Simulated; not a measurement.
# Simulated scanning tunnelling microscopy of NH₃ on 1T-SnS₂, top site

Constant-current images of NH₃ on 1T-SnS₂, top site, simulated with PBE-D4, 6 × 6 k-points in the plane, at a sample bias of −3 V and +3 V. Heights count from the topmost atom.

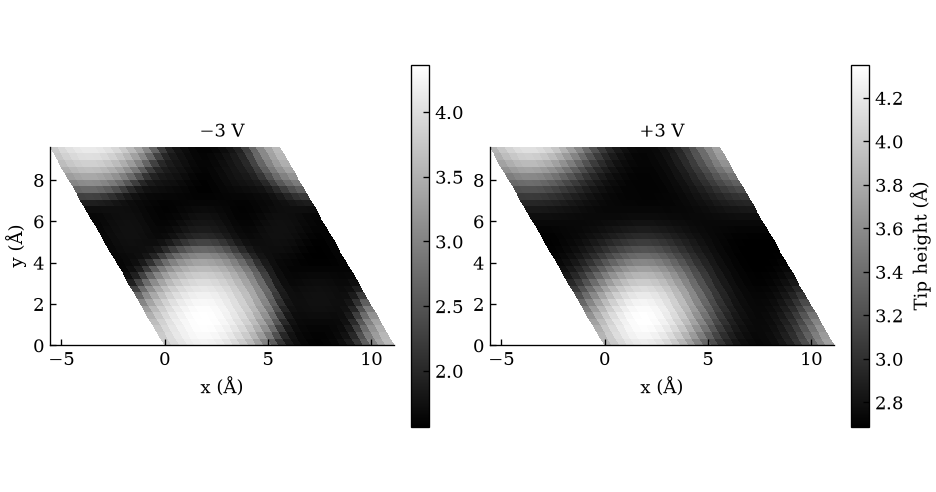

At −3 V, where electrons tunnel out of filled states of the sample, the tip stands highest 0.7 Å beside an H atom of the outermost layer, and its height varies by 2.79 Å. At +3 V, where electrons tunnel into empty states of the sample, the tip stands highest 0.7 Å beside an H atom of the outermost layer, and its height varies by 1.66 Å. Both polarities show the maximum at the same kind of site. The images rest on the density of states at the tip's centre (Tersoff–Hamann), without a real tip's shape or forces.

Measured cost: 7 min on 8 threads of Arm Neoverse V2, shared host (SCF and DOS, PBE-D4, Sn9H3S18N, 31 atoms, k-mesh 6×6×1, cutoff 600 eV).
